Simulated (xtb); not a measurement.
ZrCl2F2: geometry relaxation (part 1 of 2)

The run: geometry relaxation of ZrCl2F2, SMILES [F][Zr]([F])([Cl])[Cl]. Method and program: GFN2-xTB (xtb 6.7.1 later snapshot).

The geometry comes from this level: GFN2-xTB.

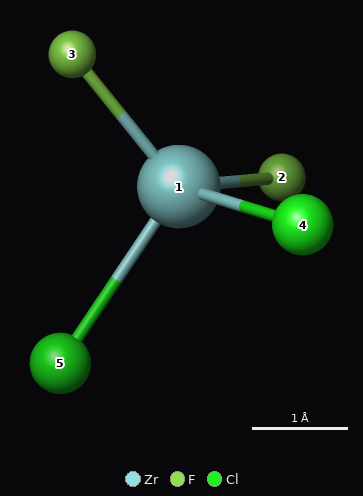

*The input geometry (ball-and-stick view, seen at a tilt; atoms are numbered from 1 in the order of the input). Sticks mark near contacts.*

Bond lengths as drawn: Cl–Zr 2.25 Å and F–Zr 1.84 Å.

## Input file (mol.coord)
```
$coord
      0.294589405568     -0.000340150702      0.205866764017  zr
     -0.018424829715     -0.029517522067      3.660418400661  f
      3.433216628698      0.025001076629     -1.270500668108  f
     -1.869203698912      3.344191630966     -1.271029791423  cl
     -1.840177505638     -3.339316137565     -1.324754705146  cl
$end
```

Run on 1 thread of Arm Neoverse V2, 128 GiB of memory available, shared host.

Launched with:
```bash
xtb mol.coord --gfn 2 --chrg 0 -o vtight > xtb.out
```

## Output
```
* xtb version 6.7.1
   ID    Z sym.   atoms
    1   40 zr     1
    2    9 f      2, 3
    3   17 cl     4, 5

           -------------------------------------------------
          |                Calculation Setup                |
           -------------------------------------------------

          program call               : xtb mol.coord --gfn 2 --chrg 0 -o vtight
          coordinate file            : mol.coord
          omp threads                :                     1

           -------------------------------------------------
          |                 G F N 2 - x T B                 |
           -------------------------------------------------

      * Hamiltonian:
        H0-scaling (s, p, d)           1.850000    2.230000    2.230000
        zeta-weighting                 0.500000
      * Dispersion:
        s8                             2.700000
        a1                             0.520000
        a2                             5.000000
        s9                             5.000000
      * Repulsion:
        kExp                           1.500000    1.000000
        rExp                           1.000000
      * Coulomb:
        alpha                          2.000000
        third order                    shell-resolved
        anisotropic                    true
        a3                             3.000000
        a5                             4.000000
        cn-shift                       1.200000
        cn-exp                         4.000000
        max-rad                        5.000000

          ...................................................
          :                      SETUP                      :
          :.................................................:
          :  # basis functions                  38          :
          :  # atomic orbitals                  35          :
          :  # shells                           13          :
          :  # electrons                        32          :
          :  max. iterations                   250          :
          :  Hamiltonian                  GFN2-xTB          :
          :  restarted?                      false          :
          :  GBSA solvation                  false          :
          :  PC potential                    false          :
          :  electronic temp.          300.0000000     K    :
          :  accuracy                    1.0000000          :
          :  -> integral cutoff          0.2500000E+02      :
          :  -> integral neglect         0.1000000E-07      :
          :  -> SCF convergence          0.1000000E-05 Eh   :
          :  -> wf. convergence          0.1000000E-03 e    :
          :  Broyden damping             0.4000000          :
          :  net charge                          0          :
          :  unpaired electrons                  0          :
          ...................................................

 iter      E             dE          RMSdq      gap      omega  full diag
   1    -20.5137261 -0.205137E+02  0.595E+00    3.01       0.0  T
   2    -20.5670293 -0.533032E-01  0.461E+00    3.75       1.0  T
   3    -20.5678172 -0.787831E-03  0.318E+00    3.63       1.0  T
   4    -20.5681302 -0.313053E-03  0.101E+00    3.63       1.0  T
   5    -20.5682200 -0.898137E-04  0.187E-01    3.63       1.0  T
   6    -20.5682504 -0.303848E-04  0.125E-01    3.63       1.0  T
   7    -20.5682603 -0.983650E-05  0.206E-02    3.62       2.2  T
   8    -20.5682606 -0.304624E-06  0.443E-03    3.62      10.1  T
   9    -20.5682606 -0.128398E-07  0.252E-03    3.62      17.8  T
  10    -20.5682606 -0.579594E-08  0.757E-04    3.62      59.1  T
  11    -20.5682606 -0.341007E-09  0.259E-04    3.62     172.7  T

   *** convergence criteria satisfied after 11 iterations ***

         #    Occupation            Energy/Eh            Energy/eV
      -------------------------------------------------------------
         1        2.0000           -1.1210206             -30.5045
       ...           ...                  ...                  ...
        10        2.0000           -0.5346348             -14.5482
        11        2.0000           -0.5034035             -13.6983
        12        2.0000           -0.4764294             -12.9643
        13        2.0000           -0.4741978             -12.9036
        14        2.0000           -0.4702659             -12.7966
        15        2.0000           -0.4638710             -12.6226
        16        2.0000           -0.4624951             -12.5851 (HOMO)
        17                         -0.3294130              -8.9638 (LUMO)
        18                         -0.3247575              -8.8371
        19                         -0.3022495              -8.2246
        20                         -0.2816517              -7.6641
        21                         -0.2803421              -7.6285
       ...                                ...                  ...
        35                          0.6045053              16.4494
      -------------------------------------------------------------
                  HL-Gap            0.1330821 Eh            3.6213 eV
             Fermi-level           -0.3959541 Eh          -10.7745 eV

 SCC (total)                   0 d,  0 h,  0 min,  0.005 sec
 SCC setup                      ...        0 min,  0.000 sec (  1.686%)
 Dispersion                     ...        0 min,  0.000 sec (  0.461%)
 classical contributions        ...        0 min,  0.000 sec (  0.105%)
 integral evaluation            ...        0 min,  0.001 sec ( 15.214%)
 iterations                     ...        0 min,  0.003 sec ( 57.873%)
 molecular gradient             ...        0 min,  0.001 sec ( 22.960%)
 printout                       ...        0 min,  0.000 sec (  1.480%)

         :::::::::::::::::::::::::::::::::::::::::::::::::::::
         ::                     SUMMARY                     ::
         :::::::::::::::::::::::::::::::::::::::::::::::::::::
         :: total energy             -20.521084332381 Eh    ::
         :: gradient norm              0.000057250239 Eh/a0 ::
         :: HOMO-LUMO gap              3.621349405599 eV    ::
         ::.................................................::
         :: SCC energy               -20.568258621102 Eh    ::
         :: -> isotropic ES            0.074614864579 Eh    ::
         :: -> anisotropic ES         -0.001110508161 Eh    ::
         :: -> anisotropic XC         -0.002011643716 Eh    ::
         :: -> dispersion             -0.003202547381 Eh    ::
         :: repulsion energy           0.047174288721 Eh    ::
         :: add. restraining           0.000000000000 Eh    ::
         :: total charge              -0.000000000000 e     ::
         :::::::::::::::::::::::::::::::::::::::::::::::::::::

      -----------------------------------------------------------
     |                   =====================                   |
     |                        A N C O P T                        |
     |                   =====================                   |
     |               Approximate Normal Coordinate               |
     |                Rational Function Optimizer                |
      -----------------------------------------------------------

          ...................................................
          :                      SETUP                      :
          :.................................................:
          :   optimization level         verytight          :
          :   max. optcycles                   200          :
          :   ANC micro-cycles                  20          :
          :   degrees of freedom                 9          :
          :.................................................:
          :   RF solver                   davidson          :
          :   write xtbopt.log                true          :
          :   linear?                        false          :
          :   energy convergence         0.1000000E-06 Eh   :
          :   grad. convergence          0.2000000E-03 Eh/α :
          :   maximum RF displ.          1.0000000          :
          :   Hlow (freq-cutoff)         0.1000000E-01      :
          :   Hmax (freq-cutoff)         5.0000000          :
          :   S6 in model hess.         20.0000000          :
          ...................................................

generating ANC from exact Hessian ...
Using Lindh-Hessian (1995)
 Shifting diagonal of input Hessian by    8.3843201821320323E-003
 Lowest  eigenvalues of input Hessian
    0.000000    0.000000    0.000000    0.000000    0.000000    0.000000
    0.010000    0.012806    0.014814    0.014827    0.035773    0.112962
    0.161083    0.564818    0.892320
 Highest eigenvalues
    0.014827    0.035773    0.112962    0.161083    0.564818    0.892320

........................................................................
.............................. CYCLE    1 ..............................
........................................................................

 iter      E             dE          RMSdq      gap      omega  full diag
   1    -20.5682606 -0.205683E+02  0.801E-05    3.62       0.0  T
   2    -20.5682606 -0.195399E-12  0.555E-05    3.62     806.3  T
   3    -20.5682606 -0.710543E-13  0.844E-06    3.62    5301.7  T
     SCC iter.                  ...        0 min,  0.001 sec
     gradient                   ...        0 min,  0.001 sec
 * total energy  :   -20.5210843 Eh     change       -0.4650147E-10 Eh
   gradient norm :     0.0000579 Eh/α   predicted     0.0000000E+00 (-100.00%)
   displ. norm   :     0.0009245 α      lambda       -0.1263878E-07
   maximum displ.:     0.0007854 α      in ANC's #4, #5, #6, ...

   *** GEOMETRY OPTIMIZATION CONVERGED AFTER 1 ITERATIONS ***

------------------------------------------------------------------------
 total energy gain   :        -0.0000000 Eh       -0.0000 kcal/mol
 total RMSD          :         0.0000000 a0        0.0000 Å
 total power (kW/mol):        -0.0000001 (step)   -0.0000 (real)
------------------------------------------------------------------------

 ANCopt (total)                0 d,  0 h,  0 min,  0.003 sec
 optimizer setup                ...        0 min,  0.000 sec (  1.438%)
 model hessian                  ...        0 min,  0.000 sec (  1.914%)
 ANC generation                 ...        0 min,  0.000 sec (  1.364%)
 coordinate transformation      ...        0 min,  0.000 sec (  0.267%)
 single point calculation       ...        0 min,  0.002 sec ( 89.028%)
 optimization log               ...        0 min,  0.000 sec (  1.651%)
 hessian update                 ...        0 min,  0.000 sec (  0.025%)
 rational function              ...        0 min,  0.000 sec (  2.864%)

================
 final structure:
================
$coord
        0.29458940556800       -0.00034015070200        0.20586676401700      zr
       -0.01842482971500       -0.02951752206700        3.66041840066100      f
        3.43321662869800        0.02500107662900       -1.27050066810800      f
       -1.86920369891200        3.34419163096600       -1.27102979142300      cl
       -1.84017750563800       -3.33931613756500       -1.32475470514600      cl
$end
```

Timing: the xtb run behind this (5 atoms in its input) needed 0.03 s on one thread of Arm Neoverse V2. The machine was shared, so the time is rough.
